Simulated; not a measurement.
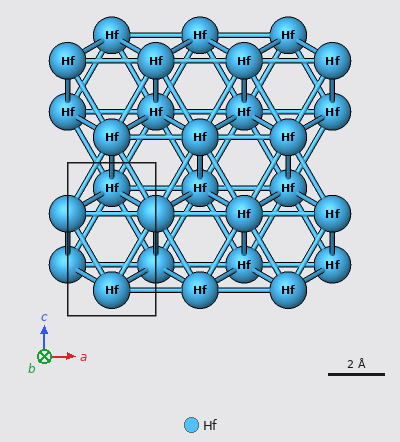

Figure 1. The structure (ball-and-stick view of the cell of the calculation, repeated 3 × 1 × 2, along the b axis). An atom can appear more than once, as a periodic image. Near neighbours in the periodic cell (some may lie outside the picture): Hf has 12 Hf at 3.09 to 3.16 Å.

**Run report: Hf, single-point calculation**

The run: single-point calculation of Hf (P6₃/mmc, 4 atoms in the cell). Method and program: DFT, PBEsol, all-electron LAPW, scalar-relativistic, no spin polarisation.

It belongs to a series of runs on one base structure; here: bulk in the slab's orientation, LAPW.

The program's output:
```
LAPW: plane waves up to 7.588 Å⁻¹, error target 1.0e-3 eV per atom; small_component_spin mean_spin; Hf in spheres of 1.547 Å, 36 of its electrons in bands, Dirac shells [] (how accurate: hamiltonian.pseudopotentials.lapw.basis_error, Limitations)
Engine: dft, aarch64-unknown-linux-gnu
Pseudopotentials: kind: all_electron
Pseudopotential: Hf, LAPW, valence charge 36, lapw/all_electron/scalar/gaussian/Hf, Koelling and Harmon's equation, gaussian nucleus
Functional definition: PBEsol
  exchange = pbesol_x
  correlation = pbesol_c
Crystal: 4 atoms, lattice volume = 86.393 Å³
Basis set: ecut = 219.38562051357562 eV, 631 PW (Γ), exchange–correlation at level 2
Bands: 87, of which v1, the nominal top of the filled ones, is band 72 counted from 1 (71 counted from 0)
Symmetry: 16 space group operations
Space group: P63/mmc (ITA 194), of the structure as read, at distance tolerance 4.4e-5 Å
k-points: 96 of 420
Non-local potential: Hf, projectors of the file, none
Initial density: superposition of atomic densities (chi_scale 0.1, normalization cell)
Initial wavefunctions: plane waves of lowest kinetic energy (no species holds an atomic orbital)
Functional: x = pbesol(κ = 0.804, μ = 0.12345679012345678), c = pbesol(β = 0.046)
iter 1 solved again at ethr=2.90e-4 eV; its pass at ethr=1.00e-1 eV (dr2=4.18e-1 eV) is discarded
SCF iter   1: F=—  HF=-1640508.257005 eV  |F-HF|=—  |Δ(HF+E_count)|=         —  Δρ=2.36e-2  dr2=4.18e-1  ethr=2.90e-4  ⟨swp⟩=2.4  Hψ=51410  notcnv=0
preconditioner: auto → Kerker (q_TF=auto, 2.971 Å⁻¹)  [metal: Δε(μ)=0.022 eV  Ē_g=17.697 eV  σ=0.050 eV  W_gap=0.11  n_scr=38 (ndim 8)  ℏωp=39.1 eV  f_vac=0.000  D(μ)=2.87/eV (n_scr^D=20)]
SCF iter   2: F=—  HF=-1640507.856629 eV  |F-HF|=—  |Δ(HF+E_count)|=   4.00e-1  Δρ=1.43e-2  dr2=1.78e-1  ethr=2.90e-4  ⟨swp⟩=2.0  Hψ=26496  notcnv=0
SCF iter   3: F=—  HF=-1640507.781509 eV  |F-HF|=—  |Δ(HF+E_count)|=   7.51e-2  Δρ=1.04e-2  dr2=9.94e-2  ethr=1.24e-4  ⟨swp⟩=2.0  Hψ=25145  notcnv=0
SCF iter   4: F=—  HF=-1640507.741972 eV  |F-HF|=—  |Δ(HF+E_count)|=   3.95e-2  Δρ=5.46e-3  dr2=3.05e-2  ethr=6.91e-5  ⟨swp⟩=2.0  Hψ=23651  notcnv=0
iter 5 solved again at ethr=9.59e-7 eV; its pass at ethr=2.12e-5 eV (dr2=1.38e-3 eV) is discarded
SCF iter   5: F=—  HF=-1640507.738844 eV  |F-HF|=—  |Δ(HF+E_count)|=         —  Δρ=1.13e-3  dr2=1.38e-3  ethr=9.59e-7  ⟨swp⟩=2.0  Hψ=42262  notcnv=0
the basis was enlarged: its passes take 380.7 KiB over the memory plan, 2 of 2 planned eigensolver slots
SCF iter   6: F=—  HF=-1640507.738905 eV  |F-HF|=—  |Δ(HF+E_count)|=   6.18e-5  Δρ=3.68e-4  dr2=1.32e-4  ethr=9.59e-7  ⟨swp⟩=2.0  Hψ=25163  notcnv=0
SCF iter   7: F=—  HF=-1640507.738899 eV  |F-HF|=—  |Δ(HF+E_count)|=   6.16e-6  Δρ=1.06e-4  dr2=1.34e-5  ethr=9.17e-8  ⟨swp⟩=2.0  Hψ=25163  notcnv=0
SCF iter   8: F=—  HF=-1640507.738897 eV  |F-HF|=—  |Δ(HF+E_count)|=   2.13e-6  Δρ=2.66e-5  dr2=8.19e-7  ethr=9.33e-9  ⟨swp⟩=2.0  Hψ=25163  notcnv=0
SCF iter   9: F=-1640507.738897 eV  HF=-1640507.738897 eV  |F-HF|=5.31e-8  |Δ(HF+E_count)|=   1.84e-7  Δρ=1.02e-5  dr2=9.63e-8  ethr=5.69e-10  ⟨swp⟩=2.0  Hψ=25163  notcnv=0
SCF 1 converged in 9 iterations: F = -1640507.738897 eV  dr2 = 9.63e-8
SCF converged after 9 iterations
Free energy (F): -1640507.738897 eV
Harris-Foulkes:  -1640507.738897 eV  (|F-HF|=5.31e-8)
Internal energy: -1640507.713605 eV  (E = F + TS)
E sigma→0 (E₀):  -1640507.726251 eV
Entropy (-TS):   -0.025292 eV (-6.323 meV/atom)
Fermi energy:    20.855849 eV
--- Per-component energies (eV) ---
  E_band       = -6953.824035
  E_kinetic    = 1825209.875313
  E_xc         = -33163.755635
  E_electrostatic = -3432553.833283  (all electrons and nuclei)
  E_smearing   = -0.025292  (= −TS)
  E_closure    = 0.000000  (closes the sum)
  E_atoms      = -1640476.151518  (free atoms, spherical and without spin; not in F)
  Σ components = -1640507.738897   (vs F -1640507.738897, Δ=0.00e0)
  Basis errors (estimates in eV, not in F): energy 2.4e-4 per atom: plane waves 1.9e-4 (1.0e-4 summed), levels above the bands 2.2e-52, relativity 3.8e-8, radial functions 4.4e-5, core shells 2.6e-7; eigenvalues (radial functions only) 8.6e-7; not estimated: angular momenta, meshes, grids; target (lapw.basis_error) 1.0e-3; muffin-tin radii Hf 1.547 Å
--- Forces (eV/Å), atoms counted from 1 ---
  atom   1  Hf    -0.00319675    -0.00184565     0.00000000
  atom   2  Hf    -0.00319675    -0.00184565     0.00000000
  atom   3  Hf     0.00319675     0.00184565     0.00000000
  atom   4  Hf     0.00319675     0.00184565     0.00000000
  max |Σ_I F_I| component: 1.39e-17 eV/Å
--- Stress (GPa, compression-positive) ---
        0.004234      -0.082416       0.000000
       -0.082416       0.099400       0.000000
        0.000000       0.000000      -0.181346
  P = ⅓ Tr σ = -0.0259 GPa (-0.259 kbar)
--- Band table (eV; the first three rows and the last of 96) ---
  k-point 0: bands = ["-180.1812", "-180.1812", "-180.1812", "-180.1812", "-180.1811", "-180.1811", "-180.1811", "-180.1811", "-180.1772", "-180.1772", "-180.1772", "-180.1772", "-180.1529", "-180.1529", "-180.1529", "-180.1529", "-180.1528", "-180.1528", "-180.1528", "-180.1528", "-40.9438", "-40.8731", "-40.8598", "-40.8455", "-10.1576", "-9.9683", "-9.8016", "-9.7425", "-9.5193", "-9.4246", "-9.3204", "-9.3202", "-9.2770", "-9.1762", "-9.1760", "-9.1749", "9.0826", "9.0842", "9.0971", "9.1110", "9.1184", "9.1220", "9.1221", "9.1242", "9.1245", "9.1246", "9.1263", "9.1284", "9.1360", "9.1360", "9.1416", "9.1437", "9.1458", "9.1514", "9.1531", "9.1538", "9.1666", "9.1668", "9.1669", "9.1819", "9.1844", "9.1887", "9.2100", "9.2139", "13.3521", "17.0231", "17.4355", "17.9652", "18.5061", "20.1231", "21.6053", "21.6456", "21.7606", "22.0171", "22.0172", "22.3097", "22.5775", "22.8774", "22.8774", "23.5397", "23.5399", "26.3676", "26.3677", "26.9611", "27.5013", "27.5674", "28.0758"]
  k-point 1: bands = ["-180.1812", "-180.1812", "-180.1812", "-180.1812", "-180.1811", "-180.1811", "-180.1811", "-180.1811", "-180.1772", "-180.1772", "-180.1772", "-180.1772", "-180.1529", "-180.1529", "-180.1529", "-180.1529", "-180.1528", "-180.1528", "-180.1528", "-180.1528", "-40.9397", "-40.8794", "-40.8582", "-40.8449", "-10.1373", "-9.9255", "-9.7888", "-9.7631", "-9.5069", "-9.3895", "-9.3640", "-9.3348", "-9.2696", "-9.2222", "-9.1843", "-9.1818", "9.0839", "9.0858", "9.0983", "9.1118", "9.1199", "9.1216", "9.1225", "9.1236", "9.1237", "9.1270", "9.1300", "9.1325", "9.1372", "9.1373", "9.1378", "9.1424", "9.1478", "9.1489", "9.1549", "9.1579", "9.1640", "9.1644", "9.1665", "9.1771", "9.1805", "9.1887", "9.2058", "9.2096", "13.5710", "17.0367", "17.2397", "18.1568", "18.6595", "20.1118", "21.3396", "21.5028", "21.6965", "21.8328", "22.2261", "22.3484", "22.6129", "22.7394", "23.0755", "23.2669", "23.3333", "26.3855", "26.4737", "26.5365", "26.7811", "26.9345", "27.5340"]
  k-point 2: bands = ["-180.1812", "-180.1812", "-180.1812", "-180.1812", "-180.1811", "-180.1811", "-180.1811", "-180.1811", "-180.1772", "-180.1772", "-180.1772", "-180.1772", "-180.1529", "-180.1529", "-180.1529", "-180.1529", "-180.1528", "-180.1528", "-180.1528", "-180.1528", "-40.9283", "-40.8942", "-40.8541", "-40.8458", "-10.0791", "-9.8867", "-9.8079", "-9.6559", "-9.4832", "-9.4723", "-9.3735", "-9.3445", "-9.3221", "-9.2498", "-9.2125", "-9.1987", "9.0871", "9.0891", "9.1019", "9.1141", "9.1154", "9.1167", "9.1209", "9.1275", "9.1281", "9.1329", "9.1345", "9.1388", "9.1398", "9.1400", "9.1429", "9.1429", "9.1461", "9.1521", "9.1568", "9.1584", "9.1588", "9.1637", "9.1647", "9.1650", "9.1697", "9.1891", "9.1950", "9.1993", "14.1937", "16.1558", "17.8131", "18.4439", "19.1044", "20.1517", "20.6079", "20.7902", "21.7917", "21.9618", "22.0443", "22.0938", "22.8023", "22.8403", "22.8709", "23.2966", "23.6530", "25.0822", "25.0975", "25.6625", "26.8854", "27.4222", "28.1435"]
  k-point 95: bands = ["-180.1812", "-180.1812", "-180.1812", "-180.1812", "-180.1811", "-180.1811", "-180.1811", "-180.1811", "-180.1772", "-180.1772", "-180.1772", "-180.1772", "-180.1529", "-180.1529", "-180.1529", "-180.1529", "-180.1528", "-180.1528", "-180.1528", "-180.1528", "-40.8624", "-40.8624", "-40.8562", "-40.8562", "-10.0620", "-10.0620", "-10.0182", "-10.0182", "-9.4522", "-9.4522", "-9.4266", "-9.4266", "-9.3879", "-9.3879", "-9.3727", "-9.3727", "9.1007", "9.1007", "9.1052", "9.1052", "9.1172", "9.1172", "9.1196", "9.1196", "9.1216", "9.1216", "9.1254", "9.1254", "9.1465", "9.1465", "9.1478", "9.1478", "9.1578", "9.1578", "9.1584", "9.1584", "9.1644", "9.1644", "9.1685", "9.1685", "9.1843", "9.1843", "9.1847", "9.1847", "17.1781", "17.1781", "17.5100", "17.5100", "19.6336", "19.6336", "19.9046", "19.9046", "21.9818", "21.9818", "22.3590", "22.3590", "23.0620", "23.0620", "24.1270", "24.1270", "27.2062", "27.2062", "27.2105", "27.2105", "27.2435", "27.2435", "27.3192"]
```

This output came from the following input.

Input:
```yaml
crystal:
  lattice:
    - [-1.5794328365, 2.7356579199, 0.0]
    - [0.0, 0.0, 4.9986711318]
    - [4.7382985093, 2.7356579199, 0.0]
  atoms:
    - { symbol: Hf, position: [0.5, 0.25, 0.166666667] }
    - { symbol: Hf, position: [0.0, 0.25, 0.666666667] }
    - { symbol: Hf, position: [0.0, 0.75, 0.333333333] }
    - { symbol: Hf, position: [0.5, 0.75, 0.833333333] }
kpoints:
  mp_grid: { grid: [10, 7, 6] }
scf:
  occupations: { method: fermi_dirac, width: 0.05 }
hamiltonian:
  xc: pbesol
  pseudopotentials: { kind: all_electron, lapw: { basis_error: 0.001 } }
output:
  forces: true
  stress: true
  eigenvalues: true
```

Launched with:
```bash
dft run input.yaml --threads 2 --pin off --max-ram 4096MiB --backend cpu --events-out ev --progress --plain --runs-dir out
```

Results in brief:

| quantity | value |
| --- | --- |
| outcome | converged |
| space group (tolerance 0.01 Å) | P6₃/mmc (194) |
| electrons in bands (core shells apart) | 144 |
| free energy | −1640507.7389 eV |
| Fermi energy | 20.856 eV |
| pressure | −0.03 GPa |
| largest force (length of the vector) | 0.004 eV/Å |
| hardware | 2 threads of Arm Neoverse V2, 24 GiB of memory available, shared host |
| wall time | 72 s (CPU time 2.4 min) |
| peak memory | 1.1 GiB |

Remarks:

Spin–orbit coupling is left out, which matters for Hf.
